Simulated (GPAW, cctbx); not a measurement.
# Convergence of structure factors with the k-point mesh: SnPt₃

SnPt₃ in the cubic space group Pm3̄m, a = 4.056 Å. Three structure factors of the conventional cell, by PBE in GPAW, with meshes from 2 × 2 × 2 to 6 × 6 × 6 at a cutoff of 450 eV. The geometry is the one relaxed with PBE.

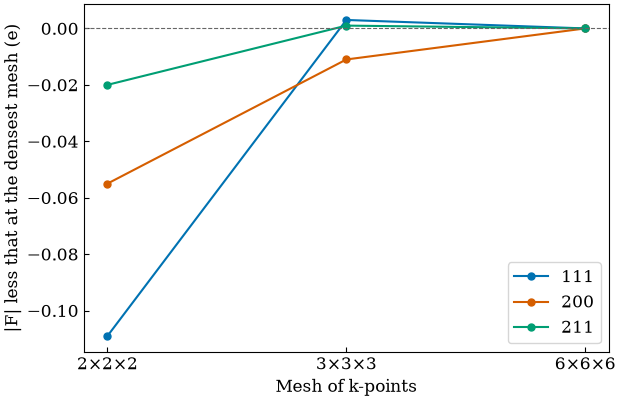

At 2 × 2 × 2 the worst of the three is off by 0.109 e from the last run. From 3 × 3 × 3 on, all three stay within 0.02 e of it. Bonding changes these structure factors by 0.48, 0.47 and 0.14 e.

Unless a measurement is named, the values are calculated.

What the underlying runs cost (SnPt3), on shared hosts:

| program | run | level | atoms | k-mesh | cutoff | hardware | runs | wall time |
| --- | --- | --- | --- | --- | --- | --- | --- | --- |
| GPAW | SCF and density | PBE | 4 | 6×6×6 | 450 eV | 4 MPI ranks of Arm Neoverse N1 | 1 | 17 s |
| cctbx | structure factors | – | – | – | – | 1 thread of Arm Neoverse N1 | 3 | 0.39 to 0.48 s each |
| GPAW | SCF and density | PBE | 4 | 2×2×2 | 450 eV | 4 MPI ranks of Arm Neoverse N1 | 1 | 10 s |
| GPAW | SCF and density | PBE | 4 | 3×3×3 | 450 eV | 4 MPI ranks of Arm Neoverse N1 | 1 | 10 s |

Each time is that of one step. Some steps read the files of earlier runs, which need not all be listed here.
